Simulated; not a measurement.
BH$_{3}$OSi$_{2}$ (SMILES B1O[SiH2][Si]1)

```xyz
7

B    -2.8572    1.4210    0.2880
O    -1.8567    0.5284    0.0913
Si   -1.3784    0.2088    1.7375
Si   -2.7514    2.0753    2.3364
H    -3.5746    1.7492   -0.6337
H    -1.8413   -1.1653    2.1061
H     0.1163    0.2346    1.8129
```

Geometry: PBE0-D3(BJ)/def2-SVP.

Method: isolated molecule in a Gaussian basis; Kohn-Sham density functional theory, functional PBE0.

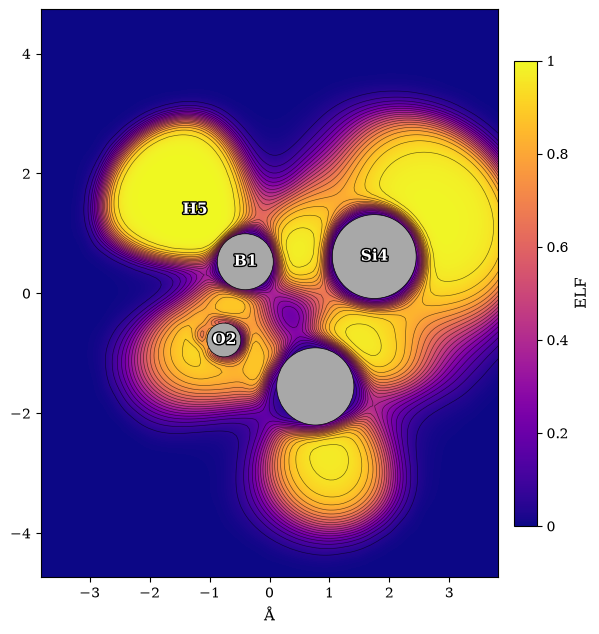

Figure 1. ELF on the plane of atoms Si4, B1 and H5. Grey discs cover the atomic cores.

Question: Read the bonding off the picture.

Answer: The plane passes through B, O, Si and H nuclei.
B–O (1.36 Å): the ELF peaks at about 0.90 between the atoms; a polar covalent bond.
Si–B (2.15 Å): the ELF peaks at about 1 between the atoms (a covalent bond).
B–H (1.21 Å): the ELF climbs to about 1 towards the hydrogen, as it does in any bond to H: a covalent bond by its length.
The ELF also peaks beside O2 and Si4, away from the bonds: lone-pair regions.

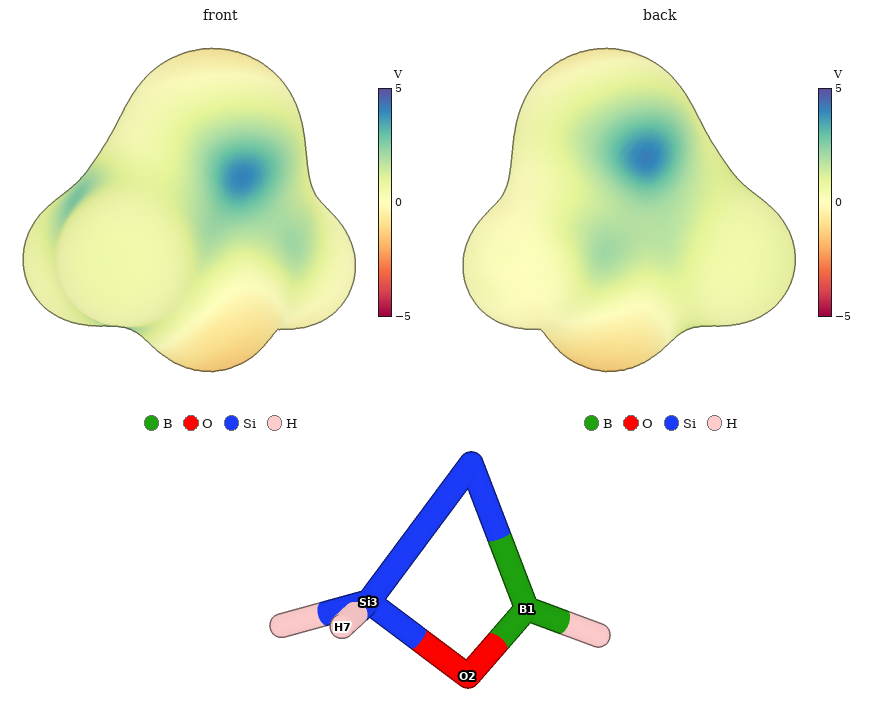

Figure 2. The electrostatic potential painted on the density surface at 0.004 e/bohr³, seen from the front and from behind; the colour scale runs from red (negative) to blue (positive). The bare structure is drawn below in the same view.

Question: Where is the surface potential most negative and most positive?

Answer: The most negative region (about −1.3 V, or −30 kcal/mol for a unit charge) lies over O2, the most positive (about +4.0 V, or +92 kcal/mol for a unit charge) over Si4. O2 is a likely acceptor of a hydrogen bond.

Question: How polar is the molecule by this calculation?

Answer: Its dipole moment is 0.86 D.

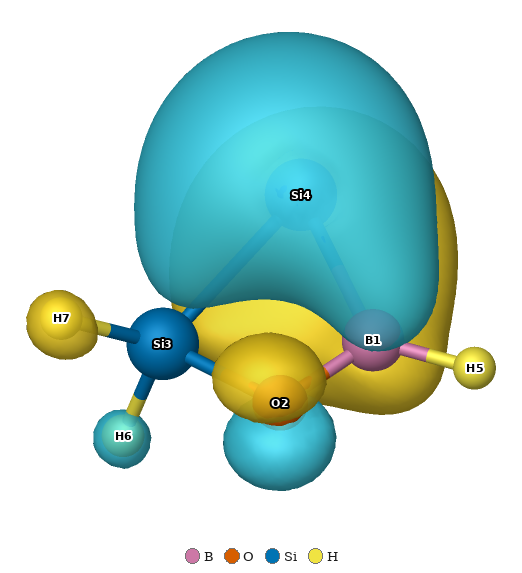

Figure 3. The LUMO at ±0.08 Å⁻³ᐟ² (yellow and cyan are the two phases), seen at a tilt.

Question: Describe this orbital and give its energy.

Answer: By Hirshfeld shares it lies mainly on Si4 (about 70 %) and B1 (about 15 %). Its energy is −3.78 eV.

Time and hardware: the run behind this (7 atoms in its input) took 5.4 s on 2 threads of Arm Neoverse V1. Launch command: `dft run input.yaml --threads 2 --pin off --max-ram 4350MiB --events-out events.jsonl --progress --plain --runs-dir runs`. The host was shared with other jobs. The program was a development build.
